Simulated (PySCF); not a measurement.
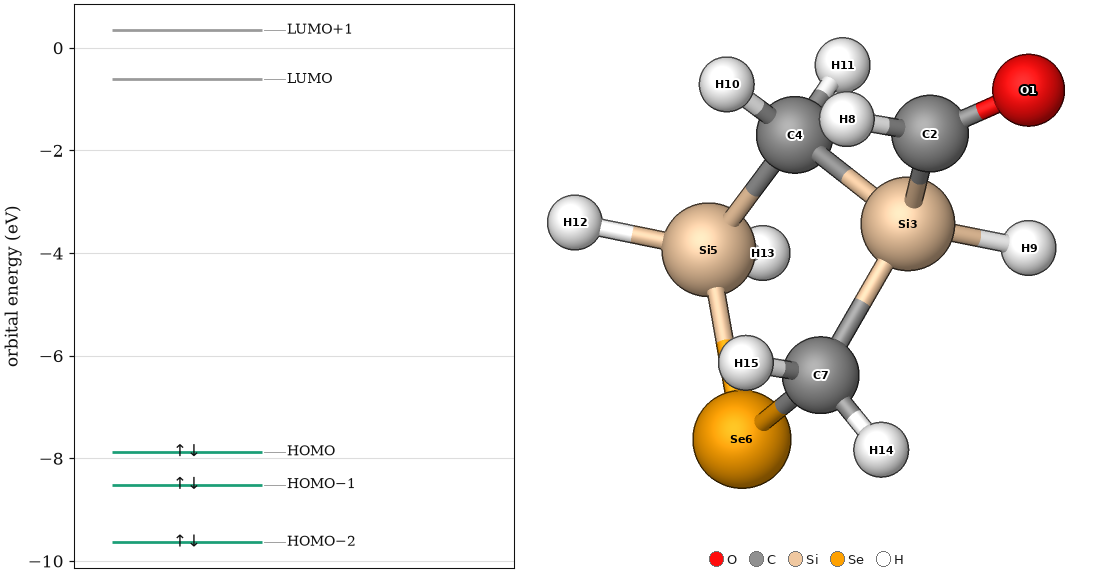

C₃H₈OSeSi₂, SMILES O=C[Si@@H]1C[SiH2][Se]C1. Kohn-Sham orbital energies near the frontier, CAM-B3LYP/def2-SVPD, PySCF, at a GFN2-xTB geometry (no frequency check), isolated molecule; empty levels in grey, levels within 0.03 eV side by side.

Q: Where do the frontier orbitals lie?

A: HOMO at −7.87 eV, LUMO at −0.62 eV, 7.26 eV apart.

Q: On which atoms do HOMO and LUMO mostly sit?

A: HOMO: Se6 67 %, C7 10 %, Si5 9 %. LUMO: C2 34 %, O1 31 %, Si3 10 % (Löwdin shares).

Q: List the levels with the atoms that carry most of them (a dash for levels above zero or within 0.03 eV of another, where shares mean little).

A:
```
orbital  energy (eV)                Löwdin shares
 LUMO+1         0.35                            –
   LUMO        −0.62   C2 34 %, O1 31 %, Si3 10 %
   HOMO        −7.87   Se6 67 %, C7 10 %, Si5 9 %
 HOMO−1        −8.51   O1 44 %, C2 18 %, Si3 10 %
 HOMO−2        −9.63  Se6 51 %, Si5 14 %, C7 10 %
```

Note: the tight-binding geometry is rougher than a DFT one and adds to the error; spin-orbit coupling is left out, and with Se it can shift these levels and split any degenerate set; one conformer of a flexible molecule; empty levels above zero depend strongly on the basis.

Time and hardware: the TDDFT CAM-B3LYP/def2-SVPD run behind this (15 atoms in its input) needed 2.3 min on one thread of Intel Xeon at 2.5 GHz, with a peak memory of 1.1 GiB. The host was shared, so the time is rough.
